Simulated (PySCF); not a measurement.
**Single-point calculation of PF$_{5}$**

The run: single-point calculation of PF$_{5}$. Method and program: M06-L/cc-pVDZ, RKS (PySCF 2.14.0).

The geometry comes from this level: GFN2-xTB.

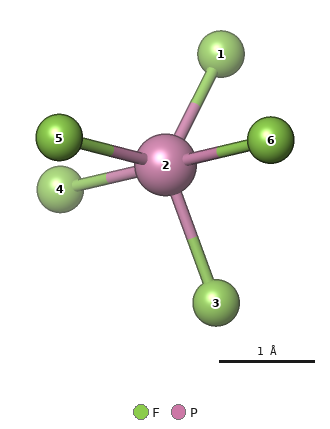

Fig. 1: The structure (ball-and-stick view, seen at a tilt; atoms are numbered from 1 in the order of the input). Bond lengths as drawn: F–P 1.56 to 1.59 Å.

Input file (calc.py)
```python
from pyscf import gto, dft

mol = gto.Mole()
mol.atom = 'start.xyz'
mol.basis = 'cc-pvdz'
mol.verbose = 3
mol.max_memory = 1860
mol.build()

ks = dft.RKS(mol, xc='m06-l')
ks.conv_tol = 1e-10
ks.grids.level = 5
ks.kernel()
if not ks.converged:
    ks = ks.newton().run(ks.mo_coeff, ks.mo_occ)

e_final = ks.e_tot
print('E(%s) = %.9f' % ('M06-L', e_final))
```

File start.xyz
```
6

F     -0.028740    -1.201520     0.992810
P     -0.000680     0.000150    -0.000180
F     -1.328670     0.538480    -0.615080
F      0.154780    -1.010300    -1.217270
F      1.358380     0.664300    -0.378660
F     -0.155070     1.008900     1.218380
```

Run on 1 thread of Intel Xeon @ 2.70GHz, 189 GiB of memory available, shared host.

Command:
```bash
OMP_NUM_THREADS=1 python calc.py
```

Log
```
converged SCF energy = -840.631776990158
E(M06-L) = -840.631776990
```

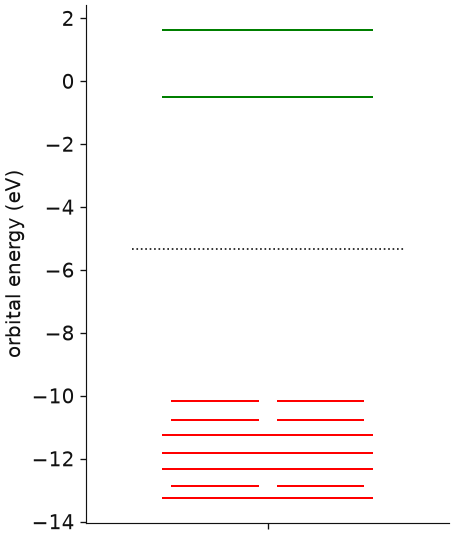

Fig. 2: Orbital energies near the frontier; the dotted line parts filled from empty levels, and levels within 0.02 eV of each other stand side by side. Highest filled −10.17 eV, lowest empty −0.49 eV, 9.68 eV apart.

Results in brief

- outcome: converged
- total energy: −840.631777 hartree
- basis functions: 88
- HOMO: −10.17 eV
- LUMO: −0.49 eV
- dipole moment: 0.01 D
- wall time: 30 s
- peak memory: 0.46 GiB
